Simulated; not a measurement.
# States layer by layer in three layers of 1T-PbCl₂

The density of states of three layers of 1T-PbCl₂, projected onto the atoms of each layer (PBE-D3(BJ), 18 × 18 k-points in the plane). Symbols along the top name the layers, the dashed line is the valence edge. The brightest or darkest 1 % of values share one colour.

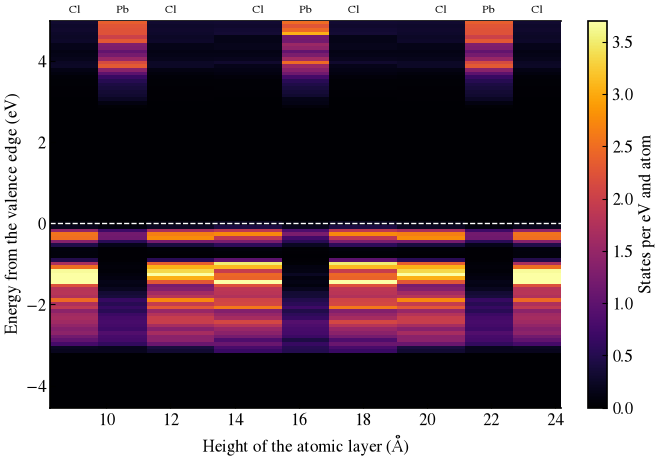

On this mesh of k-points the gap is 2.85 eV, and no layer has states in it. In the top 1 eV of the valence band the Cl layers at 14.7 and 17.7 Å have the most states per atom (1.13 per eV), in the lowest 1 eV of the conduction band the Pb layer at 16.2 Å (0.52). Only some of the empty bands were computed, so the map stops below the last of them and may lack states near its top. Spin–orbit coupling is left out. The sheet is a model: the run doesn't tell whether it can be made.

Run time: 39 s on 4 threads of Intel Xeon Platinum 8488C (Sapphire Rapids), shared host (SCF, bands and DOS, PBE-D3(BJ), PbCl2, 9 atoms, k-mesh 18×18×1, cutoff 420 eV).
